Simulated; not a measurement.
GaP: Wannier-function calculation

System: GaP (2 atoms in the cell).
Method: maximally localised Wannier functions of r2SCAN bands, plane waves, PAW, no spin polarisation.

The structure was built on a prototype by a generator. The geometry comes from this level: r2SCAN. It belongs to a series of runs on one base structure; here: all s p, disentangled. Figures and captions count atoms from 1; the log counts them from 0 in places.

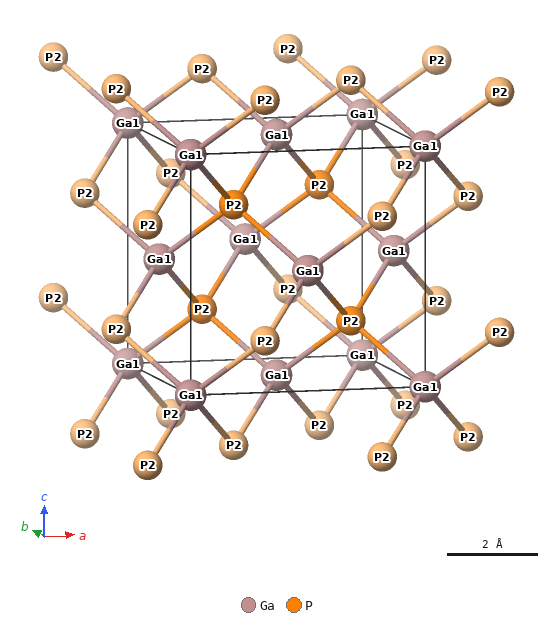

*The structure (ball-and-stick view of the cell 4 times as large as that of the calculation, set on its symmetry axes, seen slightly off an axis; neighbours outside the cell are drawn fainter; atoms are numbered from 1 in the order of the input).*

Near neighbours in the crystal (not all of them lie inside the picture): Ga has 4 P at 2.36 Å; P has 4 Ga at 2.36 Å.

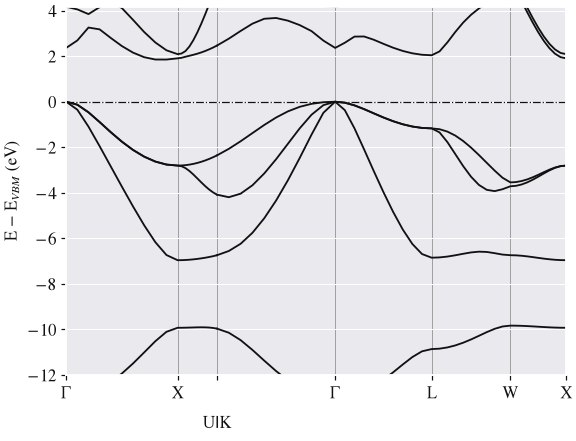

*Band structure along Γ–X–U|K–Γ–L–W–X, with energies from the valence-band top.*

There is a gap of 1.85 eV on this path, indirect, from Γ to between Γ and X.

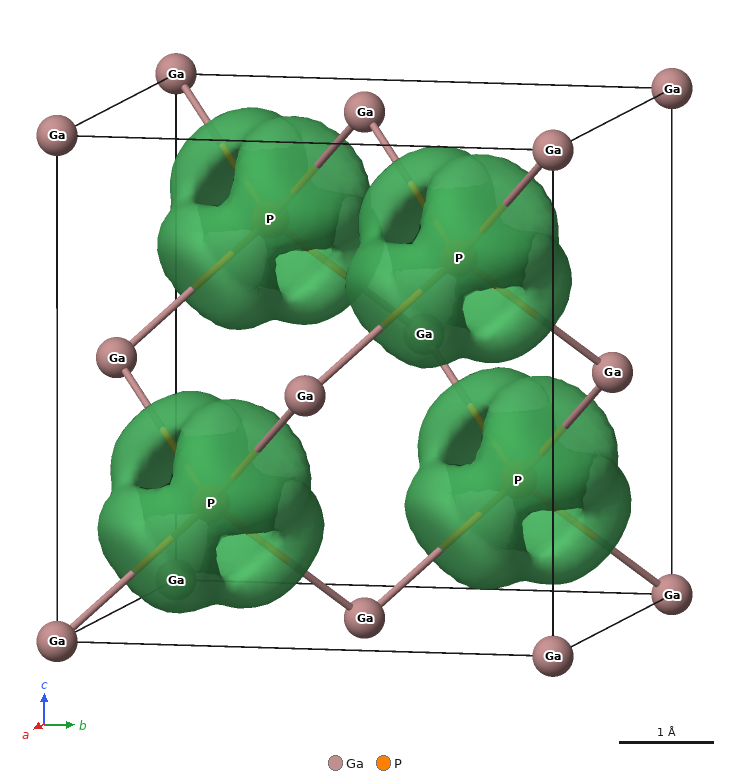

*Isosurface of the electron localisation function at 0.75 (green), seen slightly off an axis. Only the valence region is drawn (cores and ρ < 0.01 e/Å³ removed). Sticks mark near contacts. The outline is the cell set on symmetry axes.*

Profiles from the grid: Ga–P (2.36 Å): the ELF is about 0.80 at the midpoint. The fields are those of the smooth PAW valence density.

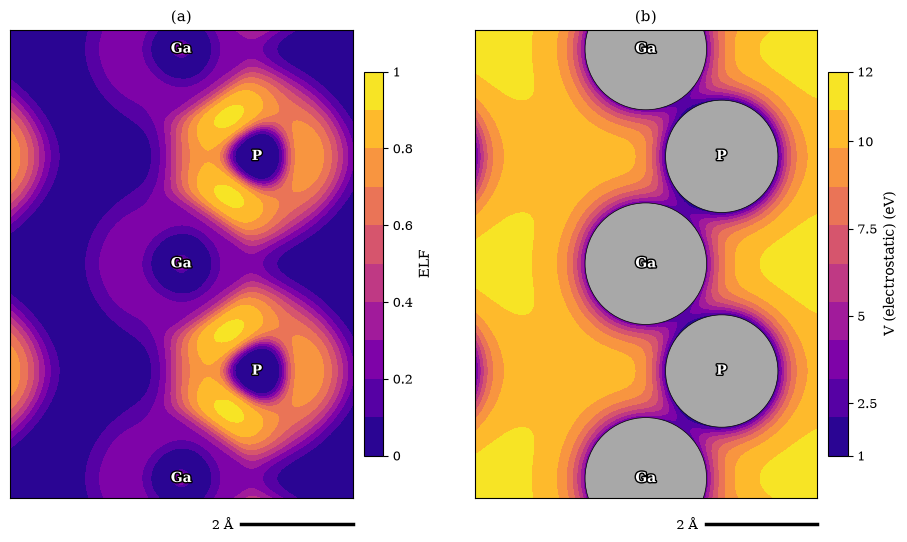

*(a) ELF; (b) electrostatic potential energy of an electron on the (101) plane of the conventional cell. Grey discs, where drawn, cover atomic cores.*

Atoms in the plane: Ga and P. Ga–P (2.36 Å): the ELF is about 0.80 at the midpoint. Outside the cores the potential energy rises away from the atoms and is highest about 2.4 Å from the nearest atoms; outside the discs it spans about 10 eV, and its zero is arbitrary.

These pictures come from the run below.

### Input
```yaml
crystal:
  lattice:
    - [0.0, 2.7253992957, 2.7253992957]
    - [2.7253992957, 0.0, 2.7253992957]
    - [2.7253992957, 2.7253992957, 0.0]
  atoms:
    - { symbol: Ga, position: [0.0, 0.0, 0.0] }
    - { symbol: P, position: [0.25, 0.25, 0.25] }
kpoints:
  mp_grid: { grid: [6, 6, 6] }
  band_path:
    path:
      - [[0.0, 0.0, 0.0], [-0.5, -0.5, -7.878557920405e-34], [-0.375, -0.375, 0.25]]
      - [[-0.375, -5.793366411008e-18, 0.375], [0.0, 0.0, 0.0], [-1.066459834502e-16, -6.27494068055e-19, 0.5], [-0.5, -0.25, 0.25], [-0.5, -0.5, -7.878557920405e-34]]
    npoints: 10
hamiltonian:
  xc: r2scan
scf:
  occupations: { method: fixed }
  n_extra_bands: 8
output:
  forces: false
  stress: false
  eigenvalues: true
  wannier:
    kmesh: [6, 6, 6]
    projections:
      - { species: P, l: s, shell: 3 }
      - { species: P, l: p, shell: 3 }
      - { species: Ga, l: s, shell: 4 }
      - { species: Ga, l: p, shell: 4 }
    minimise: true
    write_hr: true
    conv_tol: 1.0e-08
    max_iter: 3000
    disentanglement: { window: [-19.1, 24.81], frozen_window: [-1.1, 10.31] }
  write_density: true
  write_potential: true
  elf: true
  volumetric_format: npy
```

### File wannier.win
```
! dft wannier90 interface
! projections by site (counted from 0) and shell: 1 3S, 1 3P, 0 4S, 0 4P
! states of the run's bands (counted from 1): 6-20
num_bands = 15
num_wann  = 8
num_iter  = 2000
conv_tol = 1e-8
conv_window = 5
dis_win_min = -19.1
dis_win_max = 24.81
dis_froz_min = -1.1
dis_froz_max = 10.31
dis_num_iter = 10000
guiding_centres = true
write_hr = true

begin unit_cell_cart
Ang
                      0.0             2.7253992957             2.7253992957
             2.7253992957                      0.0             2.7253992957
             2.7253992957             2.7253992957                      0.0
end unit_cell_cart

begin atoms_frac
Ga                       0.0                      0.0                      0.0
P                       0.25                     0.25                     0.25
end atoms_frac

mp_grid = 6 6 6
```

Run as:
```bash
dft run input.yaml --threads 4 --pin off --max-ram 3686MiB --backend cpu --events-out ev --progress --plain --runs-dir out
```

### What the program printed
```
scf.n_extra_bands = 8 over 9 filled bands (N_el = 18.0): the run solves 17 bands
Engine: dft, aarch64-unknown-linux-gnu
Pseudopotentials: kind: paw
Pseudopotential: Ga, paw, valence charge 13, recommended cutoff 500 eV (meta_gga), Ga.paw
Pseudopotential: P, paw, valence charge 5, recommended cutoff 500 eV (meta_gga), P.paw
Functional definition: r2SCAN
  parameter k0 = 0.174
  parameter k1 = 0.065
  parameter a1 = 4.9479
  exchange = r2scan_x(k0 = k0, k1 = k1, a1 = a1)
  correlation = r2scan_c
Crystal: 2 atoms, lattice volume = 40.487 Å³
Basis set: ecut = 500 eV, 965 PW (Γ), exchange–correlation on 120×120×120 points (64 copies of the dense FFT grid, shifted against one another)
Bands: 17, of which v1, the nominal top of the filled ones, is band 9 counted from 1 (8 counted from 0)
Symmetry: 24 space group operations
Space group: F-43m (ITA 216), of the structure as read, at distance tolerance 3.4e-5 Å
k-points: 16 of 216 (time reversal used)
Non-local potential: Ga, projectors of the file, l = 0: 2, l = 1: 2, l = 2: 3, l = 3: 1
Non-local potential: P, projectors of the file, l = 0: 2, l = 1: 2, l = 2: 2
PAW form: soft (Blöchl's): semilocal exchange-correlation on the pseudo side does not see the compensation charge
PAW frozen core: Ga, regenerated for the run's functional (the file was generated under x = pbe(κ = 0.804, μ = 0.2195149727645171), c = pbe(β = 0.06672455060314922))
PAW frozen core: P, regenerated for the run's functional (the file was generated under x = pbe(κ = 0.804, μ = 0.2195149727645171), c = pbe(β = 0.06672455060314922))
PAW one-centre angular grid: Ga, 590 points (default); XC on 160 Gauss nodes
PAW one-centre angular grid: P, 302 points (default); XC on 160 Gauss nodes
Initial density: superposition of atomic densities (neutral atoms: chi_scale 0, normalization atom), corrected by the library's trained network
Initial wavefunctions: pseudopotential atomic-orbital guess
Functional: x = r2scan, c = r2scan; τ floored in thin density (d = 2e-4 eV/Å³)
SCF iter   1: F=—  HF=-4550.460622 eV  |F-HF|=—  |Δ(HF+E_count)|=         —  Δρ=8.89e-3  dr2=1.78e-2  dr2_τ=7.49e-3  ethr=1.77e-3  ⟨swp⟩=5.1  Hψ=1305  notcnv=0  defer=93
preconditioner: auto → none  [insulator: Δε(μ)=1.845 eV  Ē_g=19.848 eV  n_scr=14 (ndim 8)  ℏωp=24.8 eV  f_vac=0.013  ε∞_Penn≈2.6]
SCF iter   2: F=—  HF=-4550.472099 eV  |F-HF|=—  |Δ(HF+E_count)|=   1.15e-2  Δρ=2.36e-3  dr2=3.09e-3  dr2_τ=9.17e-5  ethr=9.89e-5  ⟨swp⟩=2.9  Hψ=604  notcnv=0  defer=92
SCF iter   3: F=—  HF=-4550.470565 eV  |F-HF|=—  |Δ(HF+E_count)|=   1.53e-3  Δρ=1.76e-3  dr2=5.34e-4  dr2_τ=7.54e-6  ethr=1.72e-5  ⟨swp⟩=2.8  Hψ=416  notcnv=0  defer=91
SCF iter   4: F=—  HF=-4550.470808 eV  |F-HF|=—  |Δ(HF+E_count)|=   2.43e-4  Δρ=2.72e-4  dr2=5.03e-5  dr2_τ=5.54e-7  ethr=2.97e-6  ⟨swp⟩=2.9  Hψ=398  notcnv=0  defer=91
SCF iter   5: F=—  HF=-4550.470805 eV  |F-HF|=—  |Δ(HF+E_count)|=   3.36e-6  Δρ=9.57e-5  dr2=3.37e-6  dr2_τ=2.96e-8  ethr=2.80e-7  ⟨swp⟩=2.1  Hψ=278  notcnv=0  defer=80
SCF iter   6: F=-4550.470804 eV  HF=-4550.470804 eV  |F-HF|=6.00e-8  |Δ(HF+E_count)|=   1.07e-6  Δρ=1.02e-5  dr2=4.61e-8  dr2_τ=3.66e-9  ethr=5.56e-10  ⟨swp⟩=8.4  Hψ=1917  notcnv=0
SCF 1 converged in 6 iterations: F = -4550.470804 eV  dr2 = 4.61e-8
  greatest PAW one-centre occupation: 0.993 electrons in one spin orbital (limit 2), on the Ga atom at site 0 (counted from 0), in its partial waves of l = 2
NSCF: frozen V_eff on 62 k-points
NSCF: frozen V_eff on 19 k-points
the Wannier pass solved 19 of the 216 points of its mesh, and has the states at the others by symmetry: states obtained by the crystal's operations at points that were solved too leave a residual of 2.64e-13 eV (read by the count's bands and the next), within 6.67e-6 eV
NSCF: frozen V_eff on 19 k-points
the Wannier pass solved 19 of the 216 points of its mesh, and has the states at the others by symmetry: states obtained by the crystal's operations at points that were solved too leave a residual of 2.86e-13 eV (read by the count's bands and the next), within 6.67e-6 eV
SCF converged after 6 iterations
Free energy (F): -4550.470804 eV
Harris-Foulkes:  -4550.470804 eV  (|F-HF|=6.00e-8)
Internal energy: -4550.470804 eV  (E = F + TS)
E sigma→0 (E₀):  -4550.470804 eV
Fermi energy:    6.902941 eV
--- Per-component energies (eV) ---
  E_band       = -67.616158
  E_kinetic    = 185.527139
  E_local      = -2202.884280  (includes V_loc(G=0)·N_el)
  E_nonlocal   = 460.486346
  E_hartree    = 1020.587345
  E_xc         = -120.990877
  E_vxc        = -124.831066  (∫ρ·V_xc dr)
  E_paw        = -2579.879484  (= ΣΔE_a)
  E_vpaw       = -433.105037  (= ΣTr[D̂ρ^β])
  E_aug_tail   = -0.000042  (compensation charges beyond the density's cutoff)
  E_vtau       = 6.011635  (kinetic-family band-sum trace: ∫τ·v_τ [+ j·A + Jᵃ·Aᵃ] dr)
  E_ewald      = -1312.573038
  E_core_change = -0.743912  (= ΣΔE_core)
  E_smearing   = -0.000000  (= −TS)
  E_closure    = 0.000000  (closes the sum)
  Σ components = -4550.470804   (vs F -4550.470804, Δ=0.00e0)
--- Band table (eV; the first three rows and the last of 16) ---
  k-point 0: bands = ["-8.0914", "-8.0914", "-8.0914", "-7.9791", "-7.9791", "-6.1220", "6.9029", "6.9029", "6.9029", "9.2661", "11.0731", "11.0731", "11.0731", "16.3630", "17.0922", "17.0922", "20.0841"]
  k-point 1: bands = ["-8.1186", "-8.0830", "-8.0830", "-7.9790", "-7.9790", "-5.7466", "4.4903", "6.5164", "6.5164", "9.7289", "11.6483", "11.6483", "12.3797", "16.2895", "16.2895", "17.6222", "19.3654"]
  k-point 2: bands = ["-8.1645", "-8.0691", "-8.0691", "-7.9754", "-7.9754", "-4.7545", "1.5417", "5.9542", "5.9542", "9.1769", "12.0396", "12.0396", "15.0838", "17.0218", "17.0218", "17.2365", "22.5324"]
  k-point 15: bands = ["-8.2091", "-8.0410", "-8.0259", "-8.0013", "-7.9650", "-2.9543", "0.1013", "3.3958", "3.5192", "10.6845", "10.8892", "14.9597", "15.0027", "19.2546", "19.3598", "21.2064", "21.4914"]
Wannier search: line search 1 of at most 3000: gauge-dependent spread (as the search counts it) 6.0402766 Å², largest recent change 1.8e0 Å² and fall left 7.0e-3 Å² against conv_tol 1.0e-8 Å², 0 stops escaped
WARN: [file] by an estimate from the overlaps, the levels of the selected subspace lie 0.025 eV from the frozen bands on average, midway between mesh points. Up to 0.02 eV counts as a good interpolation. More projections, another frozen window or a finer output.wannier.kmesh can bring them closer
```

### File rho_z.tsv
```
# z_ang	rho[e/angstrom^3]
# format = dft-planar-average/11
# lattice	0.000000000	2.725399296	2.725399296
# lattice	2.725399296	0.000000000	2.725399296
# lattice	2.725399296	2.725399296	0.000000000
# sites	2
# site	31	0.000000000	0.000000000	0.000000000
# site	15	1.362699648	1.362699648	1.362699648
0.000000	1.504959e0
0.128477	1.401154e0
0.256953	1.114090e0
0.385430	8.089049e-1
0.513906	5.887232e-1
0.642383	4.601489e-1
0.770859	3.875717e-1
0.899336	3.406807e-1
1.027812	3.056337e-1
1.156289	2.783662e-1
1.284766	2.574343e-1
1.413242	2.406309e-1
1.541719	2.247263e-1
1.670195	2.071613e-1
1.798672	1.873175e-1
1.927148	1.665678e-1
2.055625	1.471935e-1
2.184101	1.310335e-1
2.312578	1.191381e-1
2.441055	1.119195e-1
2.569531	1.097186e-1
2.698008	1.134859e-1
2.826484	1.249560e-1
2.954961	1.473376e-1
3.083437	1.877431e-1
3.211914	2.632164e-1
3.340390	4.067532e-1
3.468867	6.555617e-1
3.597344	1.002776e0
3.725820	1.342564e0
```

### File v_z.tsv
```
# z_ang	v_es[eV]	v_tot[eV]
# format = dft-planar-average/11
# xc	r2scan
# density_cutoff_ev	2000
# datasets	Ga=:simpson_from_first_knot:soft:shift=0	P=:simpson_from_first_knot:soft:shift=0
# lattice	0.000000000	2.725399296	2.725399296
# lattice	2.725399296	0.000000000	2.725399296
# lattice	2.725399296	2.725399296	0.000000000
# sites	2
# site	31	0.000000000	0.000000000	0.000000000
# site	15	1.362699648	1.362699648	1.362699648
0.000000	1.412242e0	-1.045536e1
0.128477	4.138516e-1	-1.180994e1
0.256953	-7.267879e-1	-1.314140e1
0.385430	-1.854035e0	-1.434332e1
0.513906	-2.775465e0	-1.521792e1
0.642383	-3.326567e0	-1.565735e1
0.770859	-3.408781e0	-1.560192e1
0.899336	-3.006839e0	-1.493351e1
1.027812	-2.191344e0	-1.371738e1
1.156289	-1.079535e0	-1.215823e1
1.284766	2.483397e-1	-1.036036e1
1.413242	1.788610e0	-8.337423e0
1.541719	3.497901e0	-6.157088e0
1.670195	5.226316e0	-3.999590e0
1.798672	6.782151e0	-2.021303e0
1.927148	8.001923e0	-3.515513e-1
2.055625	8.824462e0	8.431980e-1
2.184101	9.301192e0	1.586985e0
2.312578	9.516069e0	2.022943e0
2.441055	9.498528e0	2.118415e0
2.569531	9.253556e0	1.894323e0
2.698008	8.750330e0	1.395535e0
2.826484	7.977311e0	5.231463e-1
2.954961	7.032581e0	-7.128291e-1
3.083437	6.058083e0	-2.181797e0
3.211914	5.150117e0	-3.754140e0
3.340390	4.336668e0	-5.286449e0
3.468867	3.601547e0	-6.693874e0
3.597344	2.914615e0	-7.961597e0
3.725820	2.221182e0	-9.167932e0
```

### File wannier.spreads.toml
```
omega_i_ang2 = 11.893091198533511
omega_d_ang2 = 0.09833503368267506
omega_od_ang2 = 1.8158656844387173
omega_total_ang2 = 13.807291916654904
least_projectability = 0.6514711547545035
b_vectors_match_mmn = true
n_iter = 26
converged = true
rejected_fitted_steps = 0
dis_converged = true
dis_n_iter = 197
dis_n_moved = 0
dis_level_miss = 0.025026089293814502

[[wannier]]
r = [1.7546831840759454, 0.9707161135978439, 0.9707161138336767]
spread = 1.4481953475735097

[[wannier]]
r = [0.9707161123108686, 1.754683181111648, 0.9707161127115422]
spread = 1.44819534786296

[[wannier]]
r = [0.9707161141258333, 0.9707161128715345, 1.754683183030899]
spread = 1.4481953480890875

[[wannier]]
r = [1.7546831808297432, 1.7546831838717416, 1.7546831819798634]
spread = 1.4481953488995316

[[wannier]]
r = [0.46731033534547145, -0.4673103368516313, 0.4673103331339724]
spread = 2.003627630134326

[[wannier]]
r = [-0.46731033299449626, 0.4673103351269888, 0.4673103368076989]
spread = 2.00362763083729

[[wannier]]
r = [0.46731033452511556, 0.46731033479819484, -0.4673103356129405]
spread = 2.003627630982921

[[wannier]]
r = [-0.4673103369660759, -0.467310333038151, -0.4673103342705053]
spread = 2.00362763227527

[[curvature_check]]
after_line_search = 11
omega_tilde_before_ang2 = 6.015459837180012
krylov_steps = 116
lowest_ritz_value_ang2 = -2.4737831224455658
residual_ang2 = 1.3557632294978515e-18
settled = true
first_negative_step = 3
curvature_along_ang2 = -1.4529876565957385
angle_rad = 1.5707963267948966
omega_tilde_after_ang2 = 3.6170889202229355
outcome = "escaped"

[[curvature_check]]
after_line_search = 26
omega_tilde_before_ang2 = 1.9142007181213925
krylov_steps = 22
lowest_ritz_value_ang2 = 1.8380645803479956
residual_ang2 = 2.5527123529156306e-8
settled = true
outcome = "no-negative-curvature"
```

### Results in brief

```csv
quantity,value
outcome,converged
space group (tolerance 0.01 Å),F-43m (216)
electrons treated,18
free energy,−4550.4708 eV
total spread of the Wannier functions,13.807 Å²
Fermi energy,6.903 eV
gap on the k-point mesh,1.90 eV
hardware,"4 threads of Arm Neoverse N1, 54 GiB of memory available, shared host"
wall time,7.6 s (CPU time 24 s)
peak memory,0.54 GiB
```
